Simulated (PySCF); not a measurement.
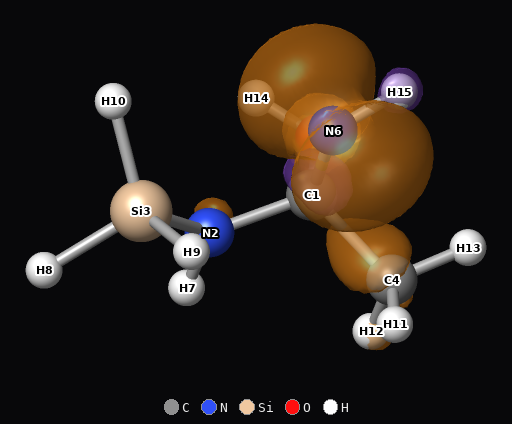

Figure 1: C₂H₉N₂OSi (SMILES CC([NH])(O)N[SiH3]) (doublet). Isosurfaces of the spin density (α minus β) at +0.02 (orange) and −0.02 e/Å³ (purple), seen at a tilt.

Geometry: PBE0-D3(BJ)/def2-SVP.

All numbers below come from PySCF, UKS B3LYP, IGLO-III on C N O Si, pcH-1 on H, non-relativistic, mean-field spin-orbit, GIAO.

```xyz
15

C    -0.6017    0.0579    0.3469
N     0.6292   -0.6588    0.1919
Si    2.1031    0.1044   -0.3561
C    -1.6866   -0.3772   -0.6343
O    -1.1381   -0.1207    1.6400
N    -0.2653    1.4423    0.1342
H     0.5402   -1.6678    0.1751
H     3.0620   -1.0431   -0.4520
H     2.0135    0.7438   -1.7040
H     2.6632    1.0910    0.6130
H    -1.3646   -0.1937   -1.6680
H    -1.8749   -1.4529   -0.4992
H    -2.6254    0.1600   -0.4365
H    -0.3804   -0.0998    2.2386
H    -1.0862    1.9881    0.4248
```

**Which atoms carry the spin?**

The unpaired spin (1 electron) lies mostly on N6 (about 0.8), in electrons by Hirshfeld's partition.

The PySCF run behind this (15 atoms in its input) took 1.8 min on one thread of Arm Neoverse V1, with a peak memory of 1 GiB. The host was shared with other jobs, which can slow a run.
